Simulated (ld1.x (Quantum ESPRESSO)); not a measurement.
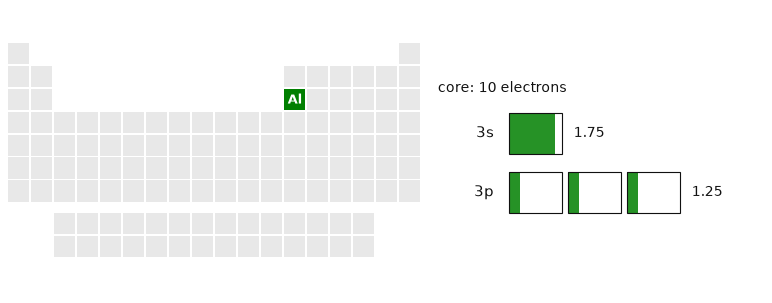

*Left, the place of aluminium in the periodic table; right, the valence shells of the reference configuration: a box for each of the 2l + 1 orbitals, shaded by the share of the shell that is filled, with the electron count at the right.*

## Al: pseudopotential generation

Aluminium (Al, Z = 13), core [Ne], reference valence 3s1.75 3p1.25, valence charge 3. Level asked for: PAW potential, LDA (PZ), non-relativistic, made with ld1.x (Quantum ESPRESSO) 7.5.

**The input**
```
 &input
   title='Al', zed=13., rel=0, dft='PZ', iswitch=3,
   config='[Ne] 3s1.75 3p1.25 3d-2',
   nld=3, rlderiv=2.70, eminld=-3.0, emaxld=5.0, deld=0.02
 /
 &inputp
   pseudotype=3, lpaw=.true., tm=.true., lloc=-1, rcloc=2.05,
   nlcc=.true., new_core_ps=.true., rcore=1.75,
   which_augfun='BESSEL', rmatch_augfun=1.40,
   file_pseudopw='Al.UPF', file_wfcaegen='ae.wfc', file_wfcncgen='nc.wfc', file_beta='beta', file_chi='chi', file_wfcusgen='us.wfc'
 /
6
3S  1  0   1.75   0.00  2.15  2.40  0.0
3S  1  0   0.00   0.10  2.15  2.40  0.0
3P  2  1   1.25   0.00  1.85  2.40  0.0
3P  2  1   0.00   2.50  1.85  2.40  0.0
3D  3  2  -2.00   0.35  1.85  2.50  0.0
3D  3  2  -2.00   2.05  1.85  2.50  0.0
 &test
   configts(1)='3s1.75 3p1.25'
 /
```

Hardware: 1 CPU thread, shared host.

Launched with:
```bash
ld1.x < Al.in > Al.out
```

**Output**
```
     Program LD1 v.7.5
     --------------------------- All-electron run ----------------------------

     Al

     atomic number is 13.00
     dft =PZ   lsd =0 sic =0 latt =0  beta=0.20 tr2=1.0E-14
     Exchange-correlation= PZ
                           (   1   1   0   0   0   0   0)
     mesh =1135 r(mesh) = 100.48924 a.u. xmin = -7.00 dx = 0.01250
     1 Ry =  13.60569312 eV

     n l     nl                  e(Ry)          e(Ha)          e(eV)
     1 0     1S 1( 2.00)      -110.3466       -55.1733     -1501.3425
     2 0     2S 1( 2.00)        -7.9019        -3.9510      -107.5113
     2 1     2P 1( 6.00)        -5.1601        -2.5801       -70.2074
     3 0     3S 1( 1.75)        -0.5904        -0.2952        -8.0323
     3 1     3P 1( 1.25)        -0.2177        -0.1088        -2.9615

     final scf error:  4.0E-16 reached in  21 iterations

     Etot =    -482.525340 Ry,    -241.262670 Ha,   -6565.091696 eV

     Ekin =     481.236942 Ry,     240.618471 Ha,    6547.562159 eV
     Encl =   -1153.862305 Ry,    -576.931153 Ha,  -15699.096431 eV
     Eh   =     224.949017 Ry,     112.474508 Ha,    3060.587293 eV
     Exc  =     -34.848994 Ry,     -17.424497 Ha,    -474.144716 eV

     normalization and overlap integrals

     s(1S/1S) =  1.000000  <r> =   0.1210  <r2> =    0.0197  r(max) =   0.0789
     s(2S/2S) =  1.000000  <r> =   0.6309  <r2> =    0.4775  r(max) =   0.5016
     s(2P/2P) =  1.000000  <r> =   0.6049  <r2> =    0.4658  r(max) =   0.4264
     s(3S/3S) =  1.000000  <r> =   2.5245  <r2> =    7.4566  r(max) =   2.0597
     s(3P/3P) =  1.000000  <r> =   3.3925  <r2> =   13.8507  r(max) =   2.6118

     ------------------------ End of All-electron run ------------------------

     --------------------- Generating PAW atomic setup --------------------

      Generating local potential from pseudized AE potential:
      Matching radius rcloc =   2.0500

      Local pseudo, rcloc= 2.034 Estimated cut-off energy=     5.76 Ry

      Computing core charge for nlcc:

       r > 1.75 : true rho core
      Core charge pseudized with two Bessel functions
      Integrated core pseudo-charge :   1.33
      Wfc-us  3S rcutus= 2.423  Estimated cut-off energy=     7.92 Ry
      Wfc-us  3S rcutus= 2.423  Estimated cut-off energy=     9.65 Ry
      Wfc-us  3P rcutus= 2.423  Estimated cut-off energy=    12.61 Ry
      Wfc-us  3P rcutus= 2.423  Estimated cut-off energy=    23.30 Ry
      Wfc-us  3D rcutus= 2.484  Estimated cut-off energy=    17.40 Ry
      Wfc-us  3D rcutus= 2.484  Estimated cut-off energy=    23.06 Ry

     Required augmentation: BESSEL   radius:    1.400000
     Suggested rho cutoff for augmentation:  49.55 Ry

 %%%%%%%%%%%%%%%%%%%%%%%%%%%%%%%%%%%%%%%%%%%%%%%%%%%%%%%%%%%%%%%%%%%%%%%%%%%%%%
     Error in routine new_paw_hamiltonian (1):
     negative rho
 %%%%%%%%%%%%%%%%%%%%%%%%%%%%%%%%%%%%%%%%%%%%%%%%%%%%%%%%%%%%%%%%%%%%%%%%%%%%%%

     stopping ...
```

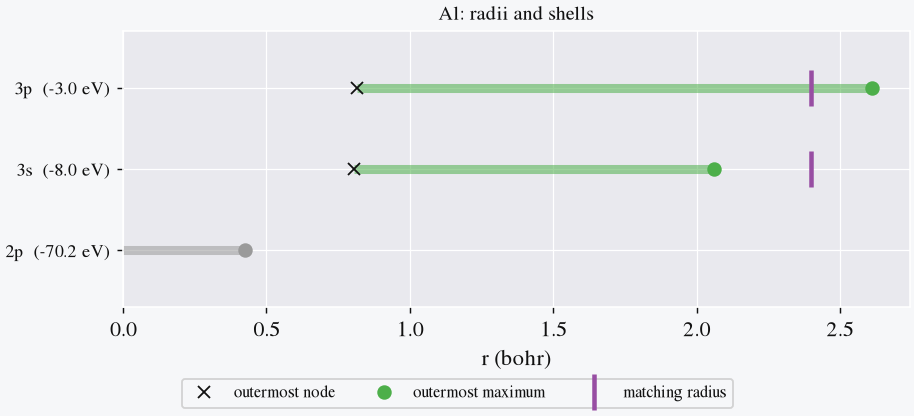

*Outer shells of the all-electron reference atom: each bar runs from the outermost node (or the nucleus) to the outermost maximum of u(r); the tick is the radius chosen for the pseudo-wave. Shells without a tick have no pseudo-wave of their own. Levels, nodes and maxima are from ld1.x, non-relativistic.*

- Radii against the shells: 3s: 2.40 bohr, outside the maximum; 3p: 2.40 bohr, between node and maximum.

**Outcome**

```tsv
quantity	value
outcome	ended with an error
```

**Diagnosis**

The generator stopped with the message “new_paw_hamiltonian: negative rho”. In words: the spherical valence density built from the smooth waves and the augmentation charge turned negative at some radius.

Time and hardware: the run behind this lasted 0.1 s of wall time on one thread (processor not recorded).
